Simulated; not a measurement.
# CuW2: a trial structure relaxed, part 3 of 3

Aim: relax CuW2 from this start, AlB2 type (P6/mmm, No. 191), and see where it ends.

DFT PBE, scalar-relativistic, plane waves, PAW.

**4. A loose first relaxation**

File input.yaml:

```yaml
crystal:
  lattice:
    - [4.488353404, 0.0, 0.0]
    - [-2.244176702, 3.8870280691, 0.0]
    - [0.0, 0.0, 2.68016874]
  atoms:
    - { symbol: Cu, position: [0.0, 0.0, 0.0] }
    - { symbol: W, position: [0.3333333333, 0.6666666667, 0.5] }
    - { symbol: W, position: [0.6666666667, 0.3333333333, 0.5] }
basis:
  ecutwfc: 420
kpoints:
  mp_grid: { grid: [6, 6, 6] }
hamiltonian:
  xc: pbe
scf:
  occupations: { method: gaussian, width: 0.1 }
  lower_state_search: "off"
output:
  forces: true
  stress: true
  eigenvalues: true
relax:
  adjacent_minimum: "off"
  f_tol: 0.04
  max_steps: 70
  cell: { stress_tol: 0.4 }
```

Run with:

```
$ dft run input.yaml --threads 1 --pin off --max-ram 2560MiB --backend cpu --events-out ev --progress --plain --runs-dir out
```

Output:

```text
Warning: RAYON_NUM_THREADS=1 ignored (pool sized by the plan → 1); use --threads N
Engine: dft, aarch64-unknown-linux-gnu
Pseudopotentials: kind: paw
Pseudopotential: Cu, paw, valence charge 19, recommended cutoff 420 eV (normal), Cu.paw
Pseudopotential: W, paw, valence charge 14, recommended cutoff 420 eV (normal), W.paw
Functional definition: PBE
  parameter kappa = 0.804
  parameter beta = 0.06672455060314922
  exchange = pbe_x(kappa = kappa, mu = beta*pi^2/3)
  correlation = pbe_c(beta = beta)
Crystal: 3 atoms, lattice volume = 46.759 Å³
Basis set: ecut = 420 eV, 927 PW (Γ), exchange–correlation on 64×64×36 points (8 copies of the dense FFT grid, shifted against one another)
Bands: 29, of which v1, the nominal top of the filled ones, is band 24 counted from 1 (23 counted from 0)
Symmetry: 24 space group operations
Space group: P6/mmm (ITA 191), of the structure as read, at distance tolerance 3.6e-5 Å
k-points: 28 of 216
Non-local potential: Cu, projectors of the file, l = 0: 3, l = 1: 2, l = 2: 3, l = 3: 1
Non-local potential: W, projectors of the file, l = 0: 3, l = 1: 2, l = 2: 2, l = 3: 1
PAW form: soft (Blöchl's): semilocal exchange-correlation on the pseudo side does not see the compensation charge
PAW one-centre angular grid: Cu, 590 points (default); XC on 64 Gauss nodes
PAW one-centre angular grid: W, 590 points (default); XC on 64 Gauss nodes
Initial density: superposition of atomic densities (neutral atoms: chi_scale 0, normalization atom), corrected by the library's trained network
Initial wavefunctions: pseudopotential atomic-orbital guess
Functional: x = pbe(κ = 0.804, μ = 0.2195149727645171), c = pbe(β = 0.06672455060314922)
SCF iter   1: F=—  HF=-27393.305798 eV  |F-HF|=—  |Δ(HF+E_count)|=         —  Δρ=1.07e-2  dr2=3.84e-2  ethr=1.77e-3  ⟨swp⟩=4.9  Hψ=2765  notcnv=0
preconditioner: auto → none  [metal: Δε(μ)=0.007 eV  Ē_g=5.615 eV  σ=0.100 eV  W_gap=0.04  n_scr=8 (ndim 8)  ℏωp=26.0 eV  f_vac=0.000  D(μ)=0.64/eV (n_scr^D=0)  sad-step TF]
SCF iter   2: F=—  HF=-27393.304610 eV  |F-HF|=—  |Δ(HF+E_count)|=   1.19e-3  Δρ=5.81e-3  dr2=1.37e-2  ethr=8.17e-5  ⟨swp⟩=1.0  Hψ=1037  notcnv=0
SCF iter   3: F=—  HF=-27393.303466 eV  |F-HF|=—  |Δ(HF+E_count)|=   1.14e-3  Δρ=2.85e-3  dr2=2.17e-3  ethr=2.91e-5  ⟨swp⟩=2.1  Hψ=1092  notcnv=0
SCF iter   4: F=—  HF=-27393.302830 eV  |F-HF|=—  |Δ(HF+E_count)|=   6.36e-4  Δρ=2.92e-4  dr2=1.00e-5  ethr=4.61e-6  ⟨swp⟩=2.0  Hψ=1334  notcnv=0
SCF iter   5: F=—  HF=-27393.302831 eV  |F-HF|=—  |Δ(HF+E_count)|=   2.57e-7  Δρ=5.34e-5  dr2=3.53e-7  ethr=2.13e-8  ⟨swp⟩=2.0  Hψ=1416  notcnv=0
SCF iter   6: F=-27393.302832 eV  HF=-27393.302832 eV  |F-HF|=2.38e-8  |Δ(HF+E_count)|=   9.07e-7  Δρ=9.37e-6  dr2=3.37e-8  ethr=2.13e-10  ⟨swp⟩=7.8  Hψ=3461  notcnv=0
SCF 1 converged in 6 iterations: F = -27393.302832 eV  dr2 = 3.37e-8
relax step   1: F+E_penalty+E_count = -27393.30283155 eV  Δ(F+E_penalty+E_count) = +0.000e0 eV  max|allowed force component| = 1.480e-16 eV/Å  Δτ_max = 0.0000 Å  P = -1.718 GPa  Ω = 46.759 Å³  (6 SCF iters, dr2 threshold 1.00e-7 eV, accepted)
Crystal: 3 atoms, lattice volume = 45.868 Å³
Basis set: ecut = 420 eV, 903 PW (Γ), exchange–correlation on 64×64×36 points (8 copies of the dense FFT grid, shifted against one another)
Initial density: handed on by an earlier stage of this run
Initial wavefunctions: those handed on with the density
iter 1 solved again at ethr=2.25e-5 eV; its pass at ethr=3.10e-3 eV (dr2=1.06e-2 eV) is discarded
SCF iter   1: F=—  HF=-27393.308811 eV  |F-HF|=—  |Δ(HF+E_count)|=         —  Δρ=5.56e-3  dr2=1.13e-2  ethr=2.25e-5  ⟨swp⟩=2.2  Hψ=4387  notcnv=0
preconditioner: auto → none  [insulator: Δε(μ)=0.174 eV  Ē_g=5.767 eV  σ=0.100 eV  W_gap=0.78  n_scr=8 (ndim 8)  ℏωp=26.3 eV  f_vac=0.000  D(μ)=0.32/eV (n_scr^D=0)  ε∞_Penn≈21.8]
SCF iter   2: F=—  HF=-27393.307015 eV  |F-HF|=—  |Δ(HF+E_count)|=   1.80e-3  Δρ=1.68e-3  dr2=8.01e-4  ethr=2.25e-5  ⟨swp⟩=2.2  Hψ=977  notcnv=0
SCF iter   3: F=—  HF=-27393.306944 eV  |F-HF|=—  |Δ(HF+E_count)|=   7.03e-5  Δρ=8.95e-4  dr2=1.92e-4  ethr=1.70e-6  ⟨swp⟩=2.0  Hψ=1276  notcnv=0
SCF iter   4: F=—  HF=-27393.306896 eV  |F-HF|=—  |Δ(HF+E_count)|=   4.88e-5  Δρ=1.88e-4  dr2=4.12e-6  ethr=4.08e-7  ⟨swp⟩=2.0  Hψ=1092  notcnv=0
iter 5 did not close the SCF: its close was put off for the readings that it lacked (scf_convergence_deferred on its scf_iter line)
SCF iter   5: F=-27393.306899 eV  HF=-27393.306899 eV  |F-HF|=3.89e-8  |Δ(HF+E_count)|=   3.11e-6  Δρ=2.97e-5  dr2=1.76e-7  ethr=8.77e-9  ⟨swp⟩=2.2  Hψ=1196  notcnv=0
SCF iter   6: F=-27393.306899 eV  HF=-27393.306899 eV  |F-HF|=2.05e-9  |Δ(HF+E_count)|=   4.64e-8  Δρ=2.04e-6  dr2=2.50e-9  ethr=3.74e-10  ⟨swp⟩=3.0  Hψ=3119  notcnv=0
SCF 2 converged in 6 iterations: F = -27393.306899 eV  dr2 = 2.50e-9
relax step   2: F+E_penalty+E_count = -27393.30689882 eV  Δ(F+E_penalty+E_count) = -4.067e-3 eV  max|allowed force component| = 1.604e-16 eV/Å  Δτ_max = 0.0000 Å  P = +2.333 GPa  Ω = 45.868 Å³  energy of the carried Pulay correction = +4.062e-4 eV  (6 SCF iters, dr2 threshold 3.00e-7 eV, accepted)
Crystal: 3 atoms, lattice volume = 46.439 Å³
iter 1 solved again at ethr=9.83e-6 eV; its pass at ethr=3.10e-3 eV (dr2=4.62e-3 eV) is discarded
SCF iter   1: F=—  HF=-27393.323092 eV  |F-HF|=—  |Δ(HF+E_count)|=         —  Δρ=3.52e-3  dr2=4.73e-3  ethr=9.83e-6  ⟨swp⟩=1.6  Hψ=3879  notcnv=0
preconditioner: auto → none  [insulator: Δε(μ)=0.173 eV  Ē_g=5.735 eV  σ=0.100 eV  W_gap=0.78  n_scr=8 (ndim 8)  ℏωp=26.1 eV  f_vac=0.000  D(μ)=0.37/eV (n_scr^D=0)  ε∞_Penn≈21.8]
SCF iter   2: F=—  HF=-27393.322446 eV  |F-HF|=—  |Δ(HF+E_count)|=   6.46e-4  Δρ=8.54e-4  dr2=2.26e-4  ethr=9.83e-6  ⟨swp⟩=2.0  Hψ=941  notcnv=0
SCF iter   3: F=—  HF=-27393.322380 eV  |F-HF|=—  |Δ(HF+E_count)|=   6.64e-5  Δρ=5.22e-4  dr2=6.93e-5  ethr=4.82e-7  ⟨swp⟩=2.0  Hψ=1397  notcnv=0
SCF iter   4: F=—  HF=-27393.322372 eV  |F-HF|=—  |Δ(HF+E_count)|=   7.39e-6  Δρ=1.13e-4  dr2=1.75e-6  ethr=1.47e-7  ⟨swp⟩=2.0  Hψ=1050  notcnv=0
iter 5 did not close the SCF: its close was put off for the readings that it lacked (scf_convergence_deferred on its scf_iter line)
SCF iter   5: F=-27393.322373 eV  HF=-27393.322373 eV  |F-HF|=1.99e-8  |Δ(HF+E_count)|=   1.08e-6  Δρ=1.43e-5  dr2=3.13e-8  ethr=3.72e-9  ⟨swp⟩=2.1  Hψ=1136  notcnv=0
SCF iter   6: F=-27393.322373 eV  HF=-27393.322373 eV  |F-HF|=1.29e-9  |Δ(HF+E_count)|=   2.63e-8  Δρ=2.03e-6  dr2=1.69e-9  ethr=6.65e-11  ⟨swp⟩=2.3  Hψ=2683  notcnv=0
the search or the solves at the SCF's close seem to have found levels that the self-consistency loop had missed (the run counts 1). By its estimate they hold under 1e-12 electrons; where the run keeps them, the occupations were computed again with them
SCF 3 converged in 6 iterations: F = -27393.322373 eV  dr2 = 1.69e-9
relax step   3: F+E_penalty+E_count = -27393.32237323 eV  Δ(F+E_penalty+E_count) = -1.547e-2 eV  max|allowed force component| = 2.405e-16 eV/Å  Δτ_max = 0.0000 Å  P = -0.494 GPa  Ω = 46.439 Å³  energy of the carried Pulay correction = +1.428e-4 eV  (6 SCF iters, dr2 threshold 3.00e-7 eV, accepted)
Crystal: 3 atoms, lattice volume = 46.317 Å³
iter 1 solved again at ethr=6.07e-7 eV; its pass at ethr=3.10e-3 eV (dr2=2.85e-4 eV) is discarded
SCF iter   1: F=—  HF=-27393.322731 eV  |F-HF|=—  |Δ(HF+E_count)|=         —  Δρ=8.30e-4  dr2=2.85e-4  ethr=6.07e-7  ⟨swp⟩=2.0  Hψ=3505  notcnv=0
preconditioner: auto → none  [insulator: Δε(μ)=0.195 eV  Ē_g=5.726 eV  σ=0.100 eV  W_gap=0.83  n_scr=8 (ndim 8)  ℏωp=26.2 eV  f_vac=0.000  D(μ)=0.33/eV (n_scr^D=0)  ε∞_Penn≈21.9]
SCF iter   2: F=—  HF=-27393.322676 eV  |F-HF|=—  |Δ(HF+E_count)|=   5.49e-5  Δρ=9.70e-5  dr2=7.15e-6  ethr=6.07e-7  ⟨swp⟩=2.0  Hψ=972  notcnv=0
SCF iter   3: F=—  HF=-27393.322673 eV  |F-HF|=—  |Δ(HF+E_count)|=   3.08e-6  Δρ=1.01e-4  dr2=3.34e-6  ethr=1.52e-8  ⟨swp⟩=2.0  Hψ=1469  notcnv=0
iter 4 did not close the SCF: its close was put off for the readings that it lacked (scf_convergence_deferred on its scf_iter line)
SCF iter   4: F=-27393.322672 eV  HF=-27393.322672 eV  |F-HF|=2.11e-8  |Δ(HF+E_count)|=   4.10e-7  Δρ=1.32e-5  dr2=2.06e-8  ethr=7.10e-9  ⟨swp⟩=2.0  Hψ=983  notcnv=0
iter 5 did not close the SCF: its close was put off for the readings that it lacked (scf_convergence_deferred on its scf_iter line)
SCF iter   5: F=-27393.322672 eV  HF=-27393.322672 eV  |F-HF|=1.01e-9  |Δ(HF+E_count)|=   2.60e-8  Δρ=3.22e-6  dr2=1.64e-9  ethr=4.38e-11  ⟨swp⟩=2.0  Hψ=1132  notcnv=0
SCF iter   6: F=-27393.322672 eV  HF=-27393.322672 eV  |F-HF|=1.93e-10  |Δ(HF+E_count)|=   1.36e-9  Δρ=7.38e-7  dr2=1.56e-10  ethr=3.48e-12  ⟨swp⟩=1.5  Hψ=2122  notcnv=0
SCF 4 converged in 6 iterations: F = -27393.322672 eV  dr2 = 1.56e-10
relax step   4: F+E_penalty+E_count = -27393.32267227 eV  Δ(F+E_penalty+E_count) = -2.990e-4 eV  max|allowed force component| = 1.480e-16 eV/Å  Δτ_max = 0.0000 Å  P = +0.082 GPa  Ω = 46.317 Å³  energy of the carried Pulay correction = +2.001e-4 eV  (6 SCF iters, dr2 threshold 3.00e-7 eV, accepted)
Initial wavefunctions: pseudopotential atomic-orbital guess (no wavefunctions were taken with the density)
iter 1 solved again at ethr=3.40e-8 eV; its pass at ethr=3.10e-3 eV (dr2=1.60e-5 eV) is discarded
SCF iter   1: F=—  HF=-27393.322490 eV  |F-HF|=—  |Δ(HF+E_count)|=         —  Δρ=1.48e-4  dr2=3.16e-7  ethr=3.40e-8  ⟨swp⟩=3.2  Hψ=5057  notcnv=0
preconditioner: auto → none  [insulator: Δε(μ)=0.194 eV  Ē_g=5.731 eV  σ=0.100 eV  W_gap=0.82  n_scr=8 (ndim 8)  ℏωp=26.2 eV  f_vac=0.000  D(μ)=0.34/eV (n_scr^D=0)  ε∞_Penn≈21.8]
SCF iter   2: F=—  HF=-27393.322494 eV  |F-HF|=—  |Δ(HF+E_count)|=   3.57e-6  Δρ=7.40e-5  dr2=9.07e-8  ethr=6.71e-10  ⟨swp⟩=2.0  Hψ=1062  notcnv=0
SCF iter   3: F=—  HF=-27393.322499 eV  |F-HF|=—  |Δ(HF+E_count)|=   5.28e-6  Δρ=1.18e-5  dr2=2.60e-8  ethr=1.93e-10  ⟨swp⟩=2.0  Hψ=1068  notcnv=0
iter 4 did not close the SCF: its close was put off for the readings that it lacked (scf_convergence_deferred on its scf_iter line)
SCF iter   4: F=-27393.322499 eV  HF=-27393.322499 eV  |F-HF|=1.94e-9  |Δ(HF+E_count)|=   2.66e-8  Δρ=1.56e-6  dr2=1.10e-10  ethr=5.54e-11  ⟨swp⟩=2.0  Hψ=1330  notcnv=0
iter 5 did not close the SCF: its close was put off for the readings that it lacked (scf_convergence_deferred on its scf_iter line)
SCF iter   5: F=-27393.322499 eV  HF=-27393.322499 eV  |F-HF|=7.28e-12  |Δ(HF+E_count)|=   1.93e-9  Δρ=2.06e-7  dr2=4.37e-12  ethr=1.00e-12  ⟨swp⟩=1.1  Hψ=816  notcnv=0
SCF iter   6: F=-27393.322499 eV  HF=-27393.322499 eV  |F-HF|=7.28e-12  |Δ(HF+E_count)|=  7.28e-12  Δρ=2.62e-8  dr2=4.75e-14  ethr=1.00e-12  ⟨swp⟩=2.0  Hψ=1988  notcnv=0
SCF 5 converged in 6 iterations: F = -27393.322499 eV  dr2 = 4.75e-14
relax step   5: F+E_penalty+E_count = -27393.32249887 eV  Δ(F+E_penalty+E_count) = +1.734e-4 eV  max|allowed force component| = 1.604e-16 eV/Å  Δτ_max = 0.0000 Å  P = +0.083 GPa  Ω = 46.317 Å³  stress off target by 1.42e-1 GPa  SCF on the basis re-selected at this cell (its energy is not comparable with the rows above)  (6 SCF iters)
basis re-selected at this cell: Δ(F+E_penalty+E_count) = +1.734e-4 eV, ΔP = +0.001 GPa vs the last step (what re-selecting the basis moved, of the pressure what is left beyond the Pulay correction that the steps carried, after the strain that the cell walked since its last selection, with what the two solves' SCF thresholds leave and, on support functions, any second-order correction that the steps lacked; it is no measure of the basis error at this ecutwfc). This SCF's stress stands 1.42e-1 GPa from its target on what of the cell is left free (relax.cell.stress_tol is 4.00e-1 GPa) and its largest allowed force component is 1.60e-16 eV/Å (relax.f_tol is 4.00e-2 eV/Å): within both
SCF converged after 6 iterations
Free energy (F): -27393.322499 eV
Harris-Foulkes:  -27393.322499 eV  (|F-HF|=7.28e-12)
Internal energy: -27393.320817 eV  (E = F + TS)
E sigma→0 (E₀):  -27393.321658 eV
Entropy (-TS):   -0.001682 eV (-0.561 meV/atom)
Fermi energy:    19.320448 eV
--- Per-component energies (eV) ---
  E_band       = -551.972412
  E_kinetic    = 1197.520965
  E_local      = -5879.418902  (includes V_loc(G=0)·N_el)
  E_nonlocal   = 392.774313
  E_hartree    = 2514.089843
  E_xc         = -621.852344
  E_vxc        = -591.142970  (∫ρ·V_xc dr)
  E_paw        = -18787.177673  (= ΣΔE_a)
  E_vpaw       = -699.885668  (= ΣTr[D̂ρ^β])
  E_aug_tail   = 0.000154  (compensation charges beyond the density's cutoff)
  E_ewald      = -6209.257173
  E_smearing   = -0.001682  (= −TS)
  E_closure    = 0.000000  (closes the sum)
  Σ components = -27393.322499   (vs F -27393.322499, Δ=0.00e0)
--- Forces (eV/Å), atoms counted from 1 ---
  atom   1  Cu     0.00000000    -0.00000000     0.00000000
  atom   2  W      0.00000000     0.00000000     0.00000000
  atom   3  W      0.00000000    -0.00000000     0.00000000
  max |Σ_I F_I| component: 1.85e-17 eV/Å
--- Stress (GPa, compression-positive) ---
        0.142480       0.000000       0.000000
        0.000000       0.142480       0.000000
        0.000000       0.000000      -0.036640
  P = ⅓ Tr σ = 0.0828 GPa (0.828 kbar)
--- Band table (eV; the first three rows and the last of 28) ---
  k-point 0: bands = ["-93.2642", "-54.3449", "-54.1771", "-50.6446", "-50.6446", "-50.5755", "-19.0139", "-19.0139", "-18.0834", "-18.0834", "-18.0680", "-17.8741", "10.4202", "14.7639", "16.2527", "16.2527", "16.3886", "16.5695", "16.6908", "16.6908", "17.0137", "17.0137", "18.5364", "18.5364", "21.3428", "21.3428", "23.7829", "23.8308", "23.8308"]
  k-point 1: bands = ["-93.2635", "-54.3207", "-54.1538", "-50.6438", "-50.6438", "-50.5852", "-18.9742", "-18.9742", "-18.4060", "-18.1862", "-18.0524", "-18.0524", "11.2244", "15.5095", "16.0042", "16.0042", "16.1413", "16.1413", "17.1919", "17.7329", "17.7329", "18.0824", "18.4467", "18.4467", "20.1164", "20.1164", "22.4784", "22.4784", "24.0155"]
  k-point 2: bands = ["-93.2620", "-54.2720", "-54.1070", "-50.6421", "-50.6421", "-50.6044", "-19.0427", "-18.8936", "-18.8936", "-18.7776", "-17.9899", "-17.9899", "13.1081", "15.1745", "15.1745", "15.7064", "15.7064", "16.3560", "17.9868", "17.9868", "18.3986", "18.3986", "18.8434", "19.6923", "19.6923", "20.8639", "20.8639", "22.5463", "25.2225"]
  k-point 27: bands = ["-93.2613", "-54.1659", "-54.1659", "-50.6413", "-50.6413", "-50.6141", "-19.2020", "-19.2020", "-18.9628", "-18.4116", "-18.4116", "-17.8360", "13.7048", "15.6922", "15.6922", "16.0190", "16.0190", "16.2013", "16.6203", "16.6203", "17.7089", "18.1135", "18.1135", "20.5600", "21.4806", "22.8586", "22.8586", "24.4723", "24.9854"]
--- Relaxed structure (4 steps of the walk, 4 accepted, 1 SCFs on fresh bases) ---
  F+E_penalty+E_count = -27393.32249887 eV   max|allowed force component| = 1.604e-16 eV/Å   (the final SCF, on the basis selected at the relaxed cell)
  cell:  # Å, volume = 46.3166 Å³
    - [4.504958532017366, -1.5996095385979038e-34, 0.0]
    - [-2.252479266008683, 3.9014085317224914, 0.0]
    - [0.0, 0.0, 2.635263153106646]
  atoms:
    - { symbol: Cu, position: [-1.9367334895437157e-35, -5.780555809038212e-35, 0.0] }
    - { symbol: W, position: [0.3333333333333333, 0.6666666666666666, 0.5] }
    - { symbol: W, position: [0.6666666666666666, 0.3333333333333333, 0.5] }
```

Run time: 11 s. Hardware: 1 thread of Arm Neoverse V2, shared host; peak memory 0.34 GiB.

Relaxation path:

```csv
step,energy from step 1 (eV/cell),largest force component (eV/Å),pressure (GPa),volume (Å³)
1,0.0000,0.0000,-1.72,46.76
2,-0.0041,0.0000,2.33,45.87
3,-0.0195,0.0000,-0.49,46.44
4,-0.0198,0.0000,0.08,46.32
5,-0.0197,0.0000,0.08,46.32
```

Step 1 is the start. Step 5 repeats the geometry before it on a plane-wave basis chosen anew for that cell, so its energy need not be comparable with the rows above.

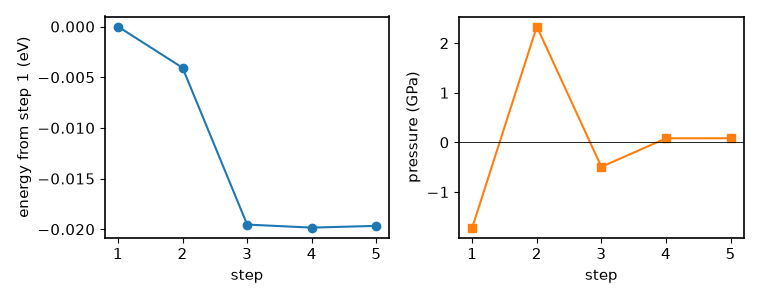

Energy and pressure along the relaxation.

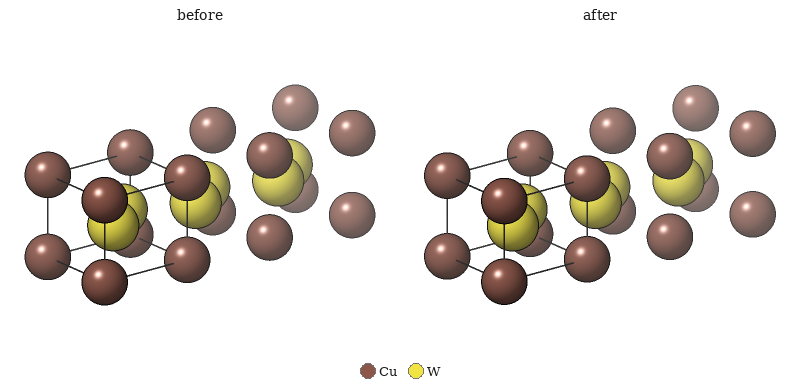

Before and after, at one scale. The change is too small to see at this scale.

|  | before | after | change |
| --- | --- | --- | --- |
| a (Å) | 4.488 | 4.505 | +0.4 % |
| b (Å) | 4.488 | 4.505 | +0.4 % |
| c (Å) | 2.680 | 2.635 | -1.7 % |
| volume (Å³/atom) | 15.59 | 15.44 | -0.9 % |
| shortest distance (Å) | 2.591 | 2.601 | +0.4 % |
| space group (0.01 Å) | P6/mmm | P6/mmm | same |

The run keeps the 24 symmetry operations of the start, so it could not have lowered the symmetry.

**5. Full relaxation**

File input.yaml:

```yaml
crystal:
  lattice:
    - [4.504958532, 0.0, 0.0]
    - [-2.252479266, 3.9014085317, 0.0]
    - [0.0, 0.0, 2.6352631531]
  atoms:
    - { symbol: Cu, position: [0.0, 0.0, 0.0] }
    - { symbol: W, position: [0.3333333333, 0.6666666667, 0.5] }
    - { symbol: W, position: [0.6666666667, 0.3333333333, 0.5] }
basis:
  ecutwfc: 420
kpoints:
  mp_grid: { grid: [12, 12, 18] }
hamiltonian:
  xc: pbe
scf:
  occupations: { method: gaussian, width: 0.1 }
output:
  forces: true
  stress: true
  eigenvalues: true
  write_density: true
  write_potential: true
  elf: true
  volumetric_format: npy
relax:
  adjacent_minimum: "off"
  f_tol: 0.01
  max_steps: 80
  cell: { stress_tol: 0.05 }
```

Run with:

```
$ dft run input.yaml --threads 1 --pin off --max-ram 2560MiB --backend cpu --events-out ev --progress --plain --runs-dir out
```

Output (excerpt; [...] marks lines left out):

```text
Warning: RAYON_NUM_THREADS=1 ignored (pool sized by the plan → 1); use --threads N
[...]
[... 4 set-up lines as earlier in the session ...]
[...]
Crystal: 3 atoms, lattice volume = 46.317 Å³
[...]
  F+E_penalty+E_count = -27393.22987417 eV   max|allowed force component| = 2.837e-16 eV/Å   (the final SCF, on the basis selected at the relaxed cell)
  cell:  # Å, volume = 46.4025 Å³
    - [4.502521939125918, 0.0, 0.0]
    - [-2.251260969562959, 3.8992983803798174, 0.0]
    - [0.0, 0.0, 2.643012192902988]
  atoms:
    - { symbol: Cu, position: [2.913728967032916e-35, -8.227498388238907e-36, 0.0] }
    - { symbol: W, position: [0.3333333333333333, 0.6666666666666666, 0.5] }
    - { symbol: W, position: [0.6666666666666666, 0.3333333333333333, 0.5] }
```

It took 55 s on 1 thread of Arm Neoverse V2, shared host; peak memory 0.48 GiB.

The steps of the relaxation:

```
step  E - E(step 1) (eV/cell)  largest force component (eV/Å)  pressure (GPa)  volume (Å³)
   1                   0.0000                          0.0000            0.43        46.32
   2                  -0.0002                          0.0000           -0.43        46.50
   3                  -0.0006                          0.0000            0.02        46.40
   4                  -0.0006                          0.0000            0.02        46.40
```

Step 1 is the start. Step 4 repeats the geometry before it on a plane-wave basis chosen anew for that cell, so its energy need not be comparable with the rows above.

|  | before | after | change |
| --- | --- | --- | --- |
| a (Å) | 4.505 | 4.503 | -0.1 % |
| b (Å) | 4.505 | 4.503 | -0.1 % |
| c (Å) | 2.635 | 2.643 | +0.3 % |
| volume (Å³/atom) | 15.44 | 15.47 | +0.2 % |
| shortest distance (Å) | 2.601 | 2.600 | -0.1 % |
| space group (0.01 Å) | P6/mmm | P6/mmm | same |

Forces and stress were held to the start's 24 operations: a distortion of lower symmetry was not tested.

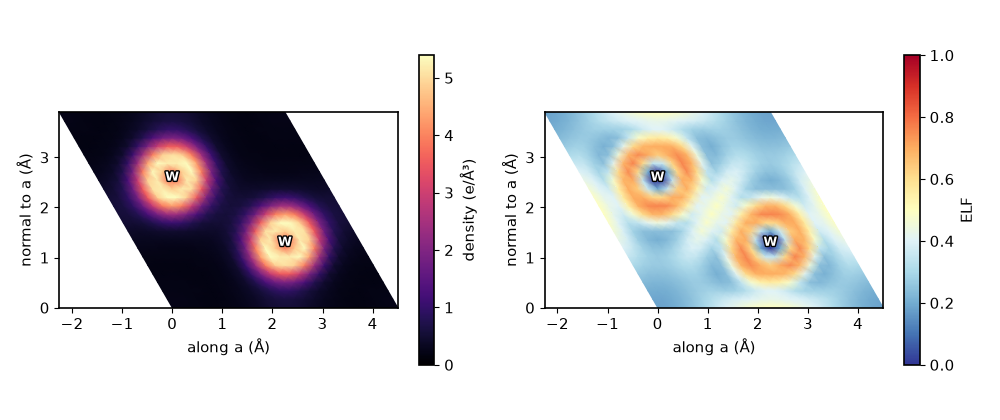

Density (left) and ELF (right) in a lattice plane of the grid's cell (edges 4.50 and 4.50 Å, at 0.500 of the third edge), which holds W. Only atoms in the plane are labelled. Both are smooth fields of the valence electrons: close to the nuclei they are not physical.

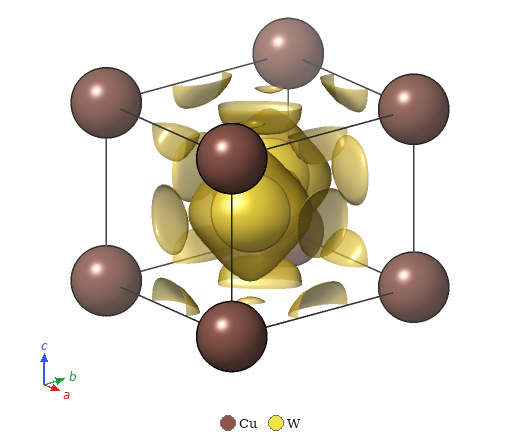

Surface of ELF = 0.44, drawn in one cell.

Maxima of ELF outside the ion cores: 0.52 between the atoms, 1.9 Å from W; 0.50 on the W–W line, 1.3 Å from W.

**6. Results**

The summary covers parts 1 to 3. Changes of volume or cell count from the first structure of part 1.

Formation energies count from the elements, computed with the same settings in runs not shown here.

```
                          quantity                                                                       value
                              cell  a = 4.503 Å, b = 4.503 Å, c = 2.643 Å, α = 90.00°, β = 90.00°, γ = 120.00°
                       space group                                                            P6/mmm (No. 191)
                            volume                                                               15.47 Å³/atom
                   gap on the mesh                                                                none (metal)
formation energy from the elements                                                              +0.532 eV/atom
```

The space group stayed P6/mmm, and from the first guess the volume went from 14.00 to 15.47 Å³/atom. The formation energy of +0.53 eV/atom is positive, so the elements lie lower than this structure; another structure of the compound can lie lower. The runs treat W without spin-orbit coupling.
